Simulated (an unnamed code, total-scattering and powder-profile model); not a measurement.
## What does this PDF say?

The sample is crystalline Li3FeSI2F. Simulated PDF in the usual small-box form: Gaussian pair peaks weighted by bi bj/⟨b⟩² (atomic numbers for X-rays), the baseline −4πρ₀r, resolution damping and a Fourier cut at Qmax. Settings: X-ray weights (bi = Z), Uiso I 0.0095, Fe 0.0131, S 0.0128, F 0.0181, Li 0.0208 Å², Qmax 22 Å⁻¹, Qdamp 0.04 Å⁻¹, Qbroad 0.01 Å⁻¹, δ₂ 2.5 Å², r up to 12.0 Å.

r in Å, G in Å⁻²: 0.90 -0.6, 1.00 -0.6, 1.10 -0.7, 1.20 -0.8, 1.30 -0.8, 1.40 -0.9, 1.50 -1.0, 1.60 -1.0, 1.70 -1.0, 1.80 -1.1, 1.90 -1.1, 2.00 -1.2, 2.10 -1.3, 2.20 -1.4, 2.30 -1.4, 2.40 -1.1, 2.50 -0.5, 2.60 0.1, 2.70 0.2, 2.80 -0.4, 2.90 -0.9, 3.00 -0.6, 3.10 -0.3, 3.20 -0.7, 3.30 -1.3, 3.40 -1.4, 3.50 0.3, 3.60 3.7, 3.70 5.6, 3.80 4.0, 3.90 1.6, 4.00 0.8, 4.10 0.4, 4.20 -0.7, 4.30 -1.9, 4.40 -2.3, 4.50 -2.1, 4.60 -1.4, 4.70 -0.1, 4.80 0.9, 4.90 0.7, 5.00 0.1, 5.10 0.7, 5.20 1.7, 5.30 1.3, 5.40 -0.4, 5.50 -1.7, 5.60 -2.3, 5.70 -2.1, 5.80 -1.4, 5.90 -0.5, 6.00 0.2, 6.10 0.4, 6.20 0.1, 6.30 0.1, 6.40 1.2, 6.50 3.0, 6.60 3.3, 6.70 1.1, 6.80 -1.5, 6.90 -3.0, 7.00 -3.1, 7.10 -2.1, 7.20 -0.2, 7.30 1.5, 7.40 1.9, 7.50 1.0, 7.60 -0.6, 7.70 -2.0, 7.80 -2.3, 7.90 -1.2, 8.00 0.8, 8.10 3.2, 8.20 4.6, 8.30 3.6, 8.40 1.0, 8.50 -1.2, 8.60 -1.8, 8.70 -1.1, 8.80 -0.1, 8.90 -0.1, 9.00 -0.7, 9.10 -0.7, 9.20 -0.4, 9.30 -0.5, 9.40 -1.3, 9.50 -1.8, 9.60 -1.2, 9.70 0.4, 9.80 2.2, 9.90 2.7, 10.00 1.2, 10.10 -0.6, 10.20 -0.4, 10.30 1.4, 10.40 1.9, 10.50 0.1, 10.60 -2.0, 10.70 -2.7, 10.80 -2.4, 10.90 -1.7, 11.00 -0.7, 11.10 -0.2, 11.20 -0.5, 11.30 -1.3, 11.40 -1.6, 11.50 -0.6, 11.60 1.3, 11.70 2.5, 11.80 2.2

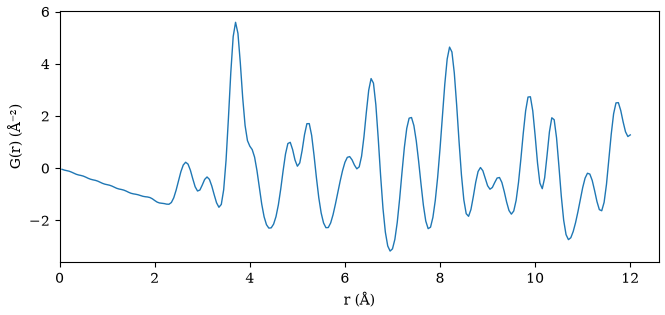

**Question.** Assign the peaks at low r and give the coordination.

| maximum (Å) | G (Å⁻²) | heaviest pairs near it |
| --- | --- | --- |
| 2.66 | 0.2 | Fe–S 2.609 Å, 4 per Fe on average; I–Li 2.717 to 2.748 Å, 5 per I on average |
| 3.10 | -0.3 | I–Fe 3.122 Å, 1 per I on average |
| 3.70 | 5.6 | I–I 3.690 Å, 4 per I on average; I–F 3.767 Å, 4 per I on average |

Further pairs under 3.3 Å, not among the heaviest above: F–Li 1.855 Å, 2 per F; F–Li 2.609 Å, 4 per F; Li–Li 3.201 Å, 5.3 per Li.

Below the shortest distance G follows −4πρ₀r with ρ₀ = 0.0503 Å⁻³, a slope of -0.632 Å⁻³. The cut at Qmax adds ripples of period 2π/Qmax = 0.29 Å.

The structure:

Space group P4/mmm (no. 123), a = 3.6897 Å, c = 11.6778 Å.

| site | atom | x | y | z |
| --- | --- | --- | --- | --- |
| 2g | I | 0 | 0 | 0.7327 |
| 1a | Fe | 0 | 0 | 0 |
| 1c | S | 1/2 | 1/2 | 0 |
| 1d | F | 1/2 | 1/2 | 1/2 |
| 2h | Li | 1/2 | 1/2 | 0.6589 |
| 1b | Li | 0 | 0 | 1/2 |

A made-up structure: cell and coordinates come from a PBE relaxation of a made-up starting structure.

Measured cost: 69 s on 4 threads of Arm Neoverse V1, shared host (unnamed code, cell relaxation, PBE, spin-polarised, Li3FeSI2F, 8 atoms, k-mesh 7×7×3, cutoff 420 eV).

[A formula made up here can match a known compound.]
